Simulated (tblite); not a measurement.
C₂H₅F₃GeO₃S: geometry relaxation (part 1 of 2)

The run: geometry relaxation of C₂H₅F₃GeO₃S, SMILES O=S(=O)(C[O][GeH3])C(F)(F)F. Method and program: GFN2-xTB geometry optimisation, gas phase (tblite 0.8.0).

It belongs to a series of runs on one base structure; here: H on C replaced by SO2CF3.

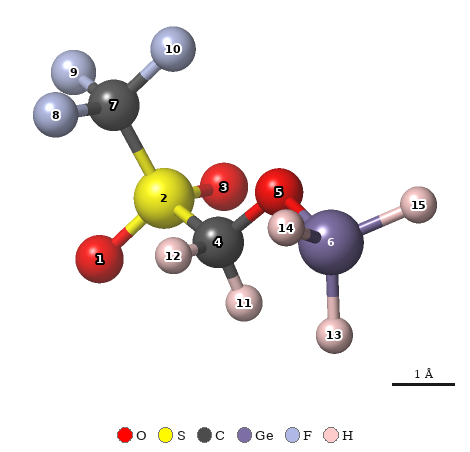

Fig. 1: The input geometry (ball-and-stick view, seen at a tilt; atoms are numbered from 1 in the order of the input). Sticks mark near contacts. Bond lengths as drawn: C–F 1.37 to 1.40 Å, C–H 1.12 to 1.13 Å, C–O 1.38 Å, C–S 1.76 Å, Ge–H 1.54 to 1.55 Å, Ge–O 1.79 Å and O–S 1.49 to 1.50 Å.

### Key numbers

```tsv
quantity	value
outcome	converged
total energy	−1044.7381 eV
hardware	1 CPU thread, shared host
wall time	2.6 s
peak memory	0.18 GiB
```

### The input
```
{"job": {"kind": "relax", "xc": "GFN2-xTB", "basis": "xTB"}, "charge": 0, "multiplicity": 1}
O     -1.482900    -2.319000    -0.137800
S     -1.203200    -0.946800    -0.674600
O     -1.278900    -0.983400    -2.158000
C      0.453000    -0.540100    -0.245800
O      0.846300     0.717700    -0.655400
Ge     2.544200     1.039400    -0.182100
C     -2.395900     0.155400     0.013500
F     -2.364100     0.188900     1.415800
F     -3.686200    -0.201400    -0.385500
F     -2.158600     1.406700    -0.501600
H      1.109000    -1.348100    -0.688000
H      0.551400    -0.574500     0.867700
H      3.317900    -0.287000    -0.268200
H      2.639600     1.618100     1.250500
H      3.103800     2.082000    -1.178100
```

The first line tells a small driver script what to run in tblite; the rest is the geometry in Å.

Command:
```bash
OMP_NUM_THREADS=1 python <driver script> task.json out
```

### Output
```
step      E/eV     max force
  0   -1042.94635    7.391
  1   -1043.70870    2.393
  2   -1043.83372    0.617
  3   -1043.88104    0.613
  4   -1043.91513    0.573
  5   -1043.92632    0.515
  6   -1043.93705    0.281
  7   -1043.95151    0.412
  8   -1043.96375    0.335
  9   -1043.97433    0.262
 10   -1043.98069    0.206
 11   -1043.98642    0.259
 12   -1043.99260    0.246
 13   -1043.99927    0.247
 14   -1044.00683    0.268
 15   -1044.01680    0.288
 16   -1044.03010    0.371
 17   -1044.04545    0.383
 18   -1044.05880    0.364
 19   -1044.06725    0.204
 20   -1044.07299    0.186
 21   -1044.07936    0.235
 22   -1044.08699    0.278
 23   -1044.09526    0.315
 24   -1044.10307    0.254
 25   -1044.10918    0.177
 26   -1044.11320    0.169
 27   -1044.11642    0.159
 28   -1044.11963    0.130
 29   -1044.12264    0.134
 30   -1044.12538    0.136
 31   -1044.12783    0.116
 32   -1044.13006    0.122
 33   -1044.13197    0.106
 34   -1044.13326    0.116
 35   -1044.13397    0.091
 36   -1044.13465    0.069
 37   -1044.13547    0.073
 38   -1044.13657    0.107
 39   -1044.13754    0.106
 40   -1044.13835    0.077
 41   -1044.13904    0.078
 42   -1044.13990    0.113
 43   -1044.14096    0.128
 44   -1044.14208    0.094
 45   -1044.14307    0.080
 46   -1044.14396    0.069
 47   -1044.14488    0.104
 48   -1044.14583    0.095
 49   -1044.14677    0.085
 50   -1044.14790    0.088
 51   -1044.14967    0.132
 52   -1044.15240    0.206
 53   -1044.15573    0.202
 54   -1044.15910    0.160
 55   -1044.16253    0.177
 56   -1044.16645    0.218
 57   -1044.17174    0.293
 58   -1044.17753    0.233
 59   -1044.18171    0.249
 60   -1044.18176    0.268
 61   -1044.18626    0.156
 62   -1044.18806    0.174
 63   -1044.19067    0.095
 64   -1044.19480    0.112
 65   -1044.19713    0.108
 66   -1044.19999    0.140
 67   -1044.20345    0.160
 68   -1044.20530    0.248
 69   -1044.21167    0.186
 70   -1044.21871    0.195
 71   -1044.23119    0.373
 72   -1044.24347    0.287
 73   -1044.25070    0.598
 74   -1044.26638    0.592
 75   -1044.27857    0.396
 76   -1044.29048    0.232
 77   -1044.29636    0.185
 78   -1044.30071    0.216
 79   -1044.30516    0.179
 80   -1044.31123    0.182
 81   -1044.31646    0.182
 82   -1044.32177    0.163
 83   -1044.32503    0.168
 84   -1044.32721    0.149
 85   -1044.32888    0.093
 86   -1044.33086    0.108
 87   -1044.33367    0.177
 88   -1044.33836    0.246
 89   -1044.34773    0.324
 90   -1044.36454    0.364
 91   -1044.38226    0.387
 92   -1044.40416    0.374
 93   -1044.42984    0.862
 94   -1044.44856    0.620
 95   -1044.49109    0.938
 96   -1044.52573    1.910
 97   -1044.56256    0.915
 98   -1044.59387    0.418
 99   -1044.62120    0.541
100   -1044.63945    0.333
101   -1044.64966    0.272
102   -1044.65483    0.305
103   -1044.65944    0.132
104   -1044.66497    0.248
105   -1044.66882    0.199
106   -1044.67476    0.266
107   -1044.68116    0.277
108   -1044.68529    0.115
109   -1044.68868    0.108
110   -1044.69079    0.118
111   -1044.69238    0.108
112   -1044.69387    0.088
113   -1044.69566    0.109
114   -1044.69733    0.096
115   -1044.69847    0.072
116   -1044.69911    0.065
117   -1044.69967    0.072
118   -1044.70053    0.073
119   -1044.70171    0.092
120   -1044.70299    0.090
121   -1044.70408    0.078
122   -1044.70491    0.084
123   -1044.70561    0.066
124   -1044.70643    0.058
125   -1044.70754    0.079
126   -1044.70909    0.098
127   -1044.71114    0.100
128   -1044.71345    0.117
129   -1044.71584    0.110
130   -1044.71878    0.098
131   -1044.72115    0.164
132   -1044.72301    0.137
133   -1044.72504    0.107
134   -1044.72698    0.134
135   -1044.72831    0.119
136   -1044.73009    0.139
137   -1044.73174    0.126
138   -1044.73327    0.091
139   -1044.73425    0.064
140   -1044.73426    0.104
141   -1044.73461    0.063
142   -1044.73485    0.038
143   -1044.73496    0.024
144   -1044.73509    0.026
145   -1044.73532    0.036
146   -1044.73558    0.037
147   -1044.73581    0.032
148   -1044.73597    0.026
149   -1044.73608    0.027
150   -1044.73617    0.030
151   -1044.73626    0.024
152   -1044.73635    0.022
153   -1044.73645    0.028
154   -1044.73658    0.031
155   -1044.73671    0.027
156   -1044.73682    0.028
157   -1044.73688    0.014
158   -1044.73691    0.013
159   -1044.73693    0.012
160   -1044.73696    0.012
161   -1044.73700    0.016
162   -1044.73705    0.022
163   -1044.73714    0.032
164   -1044.73726    0.036
165   -1044.73741    0.030
166   -1044.73754    0.026
167   -1044.73763    0.018
168   -1044.73768    0.019
169   -1044.73773    0.016
170   -1044.73777    0.018
171   -1044.73782    0.016
172   -1044.73787    0.021
173   -1044.73792    0.015
174   -1044.73796    0.016
175   -1044.73799    0.012
176   -1044.73801    0.011
177   -1044.73802    0.010
178   -1044.73804    0.010
179   -1044.73805    0.008
```

### Trajectory as extended XYZ (Å, eV, eV/Å), 14 of the 180 frames kept, from step=0 to step=179
```
15
Properties=species:S:1:pos:R:3:forces:R:3 step=0 energy=-1042.94635
O    -1.4829   -2.3190   -0.1378    0.5870   3.1990  -0.2590
S    -1.2032   -0.9468   -0.6746   -0.0880  -6.2660  -3.9180
O    -1.2789   -0.9834   -2.1580   -0.1610   1.0810   2.8380
C     0.4530   -0.5401   -0.2458    1.9080   0.2670   1.4740
O     0.8463    0.7177   -0.6554    0.0160  -0.1070  -0.2590
Ge    2.5442    1.0394   -0.1821    0.9770   0.7650  -0.1740
C    -2.3959    0.1554    0.0135   -2.9360   2.2840   1.0540
F    -2.3641    0.1889    1.4158   -0.0310   0.1450  -2.5800
F    -3.6862   -0.2014   -0.3855    2.3270   0.6080   0.9040
F    -2.1586    1.4067   -0.5016   -0.4070  -1.4870   1.1250
H     1.1090   -1.3481   -0.6880   -0.8780   0.4410   0.3030
H     0.5514   -0.5745    0.8677   -0.3690  -0.5030  -0.4750
H     3.3179   -0.2870   -0.2682   -0.3070   0.3070   0.0180
H     2.6396    1.6181    1.2505   -0.2280  -0.3010  -0.4080
H     3.1038    2.0820   -1.1781   -0.4110  -0.4330   0.3580
15
Properties=species:S:1:pos:R:3:forces:R:3 step=14 energy=-1044.00683
O    -1.4600   -2.2687   -0.1214   -0.1640  -0.0380  -0.1720
S    -1.1677   -1.0312   -0.7772   -0.0590   0.0380   0.1370
O    -1.3286   -0.9134   -2.1879    0.0760  -0.0520   0.0360
C     0.5085   -0.5981   -0.1756   -0.0880  -0.0220   0.0250
O     0.9080    0.6371   -0.6080    0.2240  -0.1470   0.0070
Ge    2.6133    1.0991   -0.2054   -0.1440  -0.0800  -0.0090
C    -2.3892    0.2151   -0.0145   -0.0610   0.0350  -0.0300
F    -2.2871    0.1968    1.3154    0.0750   0.0480  -0.0980
F    -3.6144   -0.1549   -0.3538    0.0040  -0.1040   0.0380
F    -2.2071    1.4585   -0.4399    0.1600   0.0050   0.0700
H     1.0987   -1.4423   -0.5614   -0.0040   0.1460   0.0370
H     0.4065   -0.6986    0.9093   -0.0070   0.0390  -0.0150
H     3.3684   -0.2065   -0.2971    0.0250   0.1550  -0.0260
H     2.5686    1.5902    1.2164    0.0610   0.0140  -0.0630
H     2.9777    2.1249   -1.2265   -0.1000  -0.0360   0.0640
15
Properties=species:S:1:pos:R:3:forces:R:3 step=28 energy=-1044.11963
O    -1.7212   -2.2819   -0.3392    0.1010  -0.0010  -0.0250
S    -1.1818   -1.0551   -0.8379    0.0250  -0.0410  -0.0440
O    -1.1630   -0.8249   -2.2433    0.0500   0.0120   0.0200
C     0.4592   -0.7601   -0.0515   -0.0220  -0.0060   0.0120
O     0.9638    0.4045   -0.5543   -0.0830   0.0590  -0.0810
Ge    2.5594    1.1296   -0.2369    0.0700  -0.0540   0.0550
C    -2.2888    0.2595   -0.0465   -0.0110   0.0300   0.0380
F    -2.0646    0.2197    1.2689    0.0120   0.0410   0.0930
F    -3.5526   -0.0597   -0.2673   -0.0410   0.0500  -0.0330
F    -2.0705    1.4986   -0.4610    0.0310   0.0080  -0.0470
H     1.0418   -1.6501   -0.2962    0.0460  -0.0580  -0.0290
H     0.2475   -0.7340    1.0175   -0.0210  -0.0340   0.0950
H     3.6066    0.0551   -0.4025   -0.0560   0.0400  -0.0640
H     2.5899    1.6063    1.1950   -0.0540   0.0230  -0.0720
H     2.5697    2.2006   -1.2724   -0.0470  -0.0690   0.0800
15
Properties=species:S:1:pos:R:3:forces:R:3 step=41 energy=-1044.13904
O    -1.7189   -2.3202   -0.4112   -0.0060   0.0660   0.0050
S    -1.1651   -1.0716   -0.8344    0.0190   0.0210   0.0040
O    -1.0877   -0.7776   -2.2251   -0.0300  -0.0310  -0.0130
C     0.4533   -0.8027   -0.0096    0.0240  -0.0100   0.0210
O     0.9391    0.3659   -0.5252   -0.0440  -0.0140   0.0060
Ge    2.5223    1.1246   -0.2402   -0.0610   0.0090  -0.0480
C    -2.2532    0.2758   -0.0426    0.0060  -0.0190  -0.0030
F    -2.0349    0.2762    1.2770    0.0140   0.0110  -0.0280
F    -3.5331    0.0153   -0.2556    0.0200   0.0080  -0.0170
F    -1.9728    1.4849   -0.5073    0.0150  -0.0220   0.0120
H     1.0434   -1.6908   -0.2548    0.0140   0.0220   0.0130
H     0.2386   -0.7706    1.0616    0.0090  -0.0420  -0.0040
H     3.5922    0.0935   -0.4861   -0.0280   0.0290   0.0250
H     2.5360    1.6037    1.1859    0.0430  -0.0200  -0.0070
H     2.4363    2.2016   -1.2599    0.0050  -0.0070   0.0320
15
Properties=species:S:1:pos:R:3:forces:R:3 step=55 energy=-1044.16253
O    -1.8046   -2.3224   -0.3772   -0.0180   0.0870   0.0540
S    -1.1439   -1.1305   -0.8088   -0.0360   0.0210  -0.0950
O    -1.0097   -0.8817   -2.2032   -0.0090  -0.0460  -0.1120
C     0.4579   -0.8905    0.0395   -0.0810   0.0100  -0.0190
O     0.7857    0.3730   -0.3796    0.1190  -0.0050   0.1310
Ge    2.3760    1.1646   -0.2390    0.0660  -0.0630   0.0380
C    -2.1279    0.3343   -0.0917    0.0290  -0.0030   0.0380
F    -1.9396    0.3588    1.2307   -0.0320  -0.0560   0.0640
F    -3.4173    0.1503   -0.3355    0.0300   0.0090   0.0200
F    -1.7661    1.5171   -0.5654   -0.0060  -0.0510  -0.1050
H     1.1395   -1.6808   -0.2895   -0.0330   0.0640   0.0100
H     0.2405   -0.9773    1.1062    0.0890   0.0040   0.0280
H     3.4136    0.1384   -0.6101   -0.0190   0.0170  -0.0400
H     2.5788    1.5723    1.1987   -0.0510   0.0170  -0.0510
H     2.2128    2.2824   -1.2025   -0.0470  -0.0060   0.0390
15
Properties=species:S:1:pos:R:3:forces:R:3 step=69 energy=-1044.21167
O    -1.9997   -2.2099   -0.3740    0.0110  -0.0930  -0.0230
S    -1.1017   -1.1854   -0.8005   -0.0030   0.1540  -0.0230
O    -0.8107   -1.0429   -2.1906    0.0210  -0.0500  -0.0040
C     0.4429   -1.0972    0.1923    0.1120  -0.0050   0.0010
O     0.7045    0.2418    0.1100    0.0060  -0.1120   0.0240
Ge    2.1454    1.2075   -0.2377   -0.0040   0.0490   0.1760
C    -1.8720    0.4495   -0.2141    0.0230   0.0280   0.0510
F    -1.6753    0.5203    1.1030   -0.1380   0.1240   0.0090
F    -3.1795    0.4311   -0.4382    0.0460  -0.0430  -0.0160
F    -1.3712    1.5374   -0.7890   -0.0270  -0.0250   0.0340
H     1.1975   -1.7330   -0.2746   -0.0690  -0.0570   0.0100
H     0.2101   -1.4201    1.2108   -0.0100  -0.0240  -0.0700
H     3.1514    0.3870   -0.9956   -0.0480  -0.0250   0.0100
H     2.6217    1.5839    1.1403    0.1080   0.0040  -0.0880
H     1.5322    2.3380   -0.9696   -0.0270   0.0770  -0.0910
```

Hardware used: one thread of Intel Xeon Platinum 8259CL. The machine was shared with other jobs.
